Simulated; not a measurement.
Si₂H₅F: several calculations on one system

## 1. Relaxation

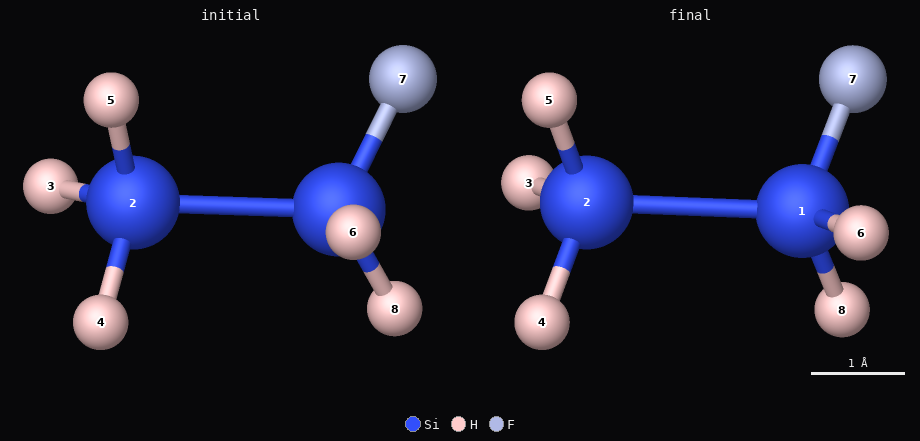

The structure of Si2H5F before (left) and after (right) a relaxation, at one scale.

The picture is a ball-and-stick view, seen face on.

The run was meant to prepare an end point of a later path (reaction) calculation, from a guessed geometry; whether the relaxed structure still is that end point isn't judged here.

Computed with an electronic-structure code, RKS PBE0/def2-SVP. Set-up: no spin polarisation; force threshold 0.03 eV/Å; at most 50 steps.

### What changed between the two?

The largest move after the best rigid fit is that of H6, 0.52 Å. Largest moves by element: H 0.52 Å, Si 0.12 Å, F 0.12 Å. Near-neighbour distances that change, for instance: Si1–Si2 2.242 → 2.344 Å, Si1–H6 1.466 → 1.493 Å, Si1–H8 1.487 → 1.493 Å. Bond angles that change, for instance: Si2–Si1–H6 90.4° → 111.2°, Si1–Si2–H3 120.8° → 110.7°, Si2–Si1–H8 119.3° → 111.5°. After 4 geometry steps the energy has fallen by 5.50 kcal/mol. Largest force component: 1.4 eV/Å at the start, 0.025 eV/Å at the end. The run took 12 s on 1 thread of Arm Neoverse V2, on a shared host, peak memory 0.14 GiB.

## 2. Relaxation

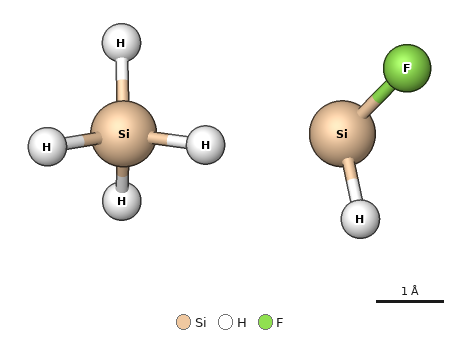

Si$_{2}$H$_{5}$F, before the relaxation. The picture is a ball-and-stick view, seen face on.

The run was meant to prepare an end point of a later path (reaction) calculation, from a guessed geometry; whether the relaxed structure still is that end point isn't judged here.

Level of theory: RKS PBE0/def2-SVP.

Input
```yaml
crystal:
  periodic: [false, false, false]
  atoms:
    - { symbol: Si, position_ang: [-0.973707, 0.423483, -0.061405] }
    - { symbol: Si, position_ang: [1.560364, -0.123982, 2.169298] }
    - { symbol: H, position_ang: [0.46412, -0.866974, 2.850123] }
    - { symbol: H, position_ang: [2.888943, -0.64221, 2.602403] }
    - { symbol: H, position_ang: [1.46674, 1.333162, 2.460521] }
    - { symbol: H, position_ang: [1.45273, -0.332816, 0.711506] }
    - { symbol: F, position_ang: [-0.593636, 1.293243, -1.394883] }
    - { symbol: H, position_ang: [-0.804554, -0.977906, -0.686962] }
basis:
  gaussian: { orbitals: def2-SVP }
hamiltonian:
  xc: pbe0
relax:
  f_tol: 0.03
  max_steps: 50
```

Command:
```bash
dft run input.yaml --threads 1 --pin off --max-ram 2048MiB --backend cpu --events-out ev --progress --plain --runs-dir out
```

> Predict the outcome.

F7 moves most after the best rigid fit: 0.50 Å. By element the largest moves are F 0.50 Å, H 0.40 Å, Si 0.31 Å. Near-neighbour distances that change, for instance: Si1–H6 2.656 → 1.995 Å, Si1–Si2 3.420 → 2.917 Å, Si2–H6 1.477 → 1.527 Å, Si1–F7 1.637 → 1.644 Å. Among the angles between lasting bonds that change: H4–Si2–H6 107.6° → 103.5°, H3–Si2–H5 110.6° → 112.9°, H5–Si2–H6 109.1° → 111.1°. Over 7 geometry steps the energy falls by 0.094 eV. Largest force component: 0.54 eV/Å at the start, 0.02 eV/Å at the end.

Final geometry:

```xyz
8

Si   -0.7683    0.3196    0.1392
Si    1.3921   -0.0543    2.0636
H     0.4001   -0.8489    2.8369
H     2.7657   -0.6252    2.2211
H     1.3825    1.3877    2.4208
H     1.0906   -0.2552    0.5798
F    -0.2017    1.2466   -1.0943
H    -0.5998   -1.0643   -0.5164
```

After the run, drawn alike:

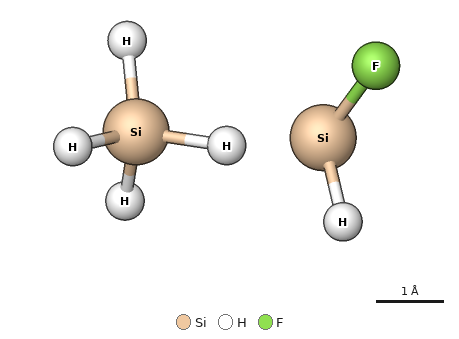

Limits of the set-up: the start holds two separate molecules, 2.7 Å apart at their closest, whose relative position is a soft coordinate and is computed without a dispersion correction.

## 3. Path

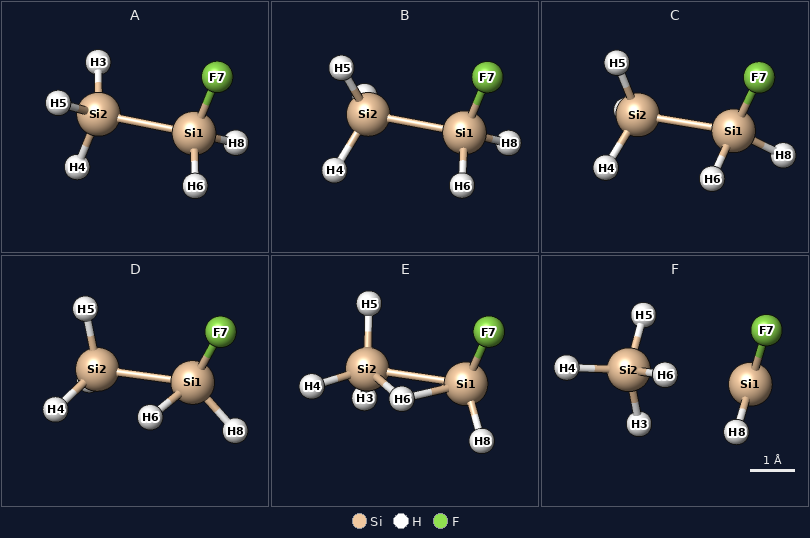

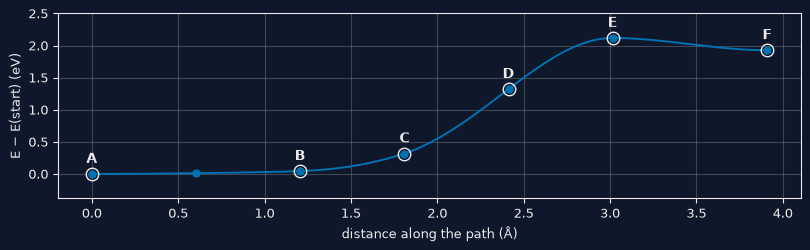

NEB run on Si2H5F. Images are numbered from 0 (start) to 6 (end). Frames A to F are images 0, 2, 3, 4, 5, 6. The picture is a ball-and-stick view, seen at a tilt.

All numbers below come from RKS PBE0/def2-SVP. Set-up: 5 movable images; climbing image; force threshold 0.03 eV/Å; iteration limit 60; starting path through a guess of the saddle point.

### What happens along the path, and what is the barrier?

A hydrogen atom shifts from one atom to another. Breaking: Si1–H6 (1.49 → 1.68 at the top → 2.00 Å). Forming: Si2–H6 (3.20 → 1.79 at the top → 1.53 Å). Forward barrier 2.12 eV, backward barrier 0.19 eV, with image 5 at the top; the reaction energy is +1.93 eV. The band converged in 13 iterations. The largest component of the band force went from 12 to 0.008 eV/Å. The climbing image converged on the top of the path. Its vibrational analysis gives 2 imaginary modes over 30i cm⁻¹, so it isn't confirmed as a transition state.

Cost: 2.4 min on 1 thread of Arm Neoverse V2, with other jobs on the host, peak memory 0.14 GiB.
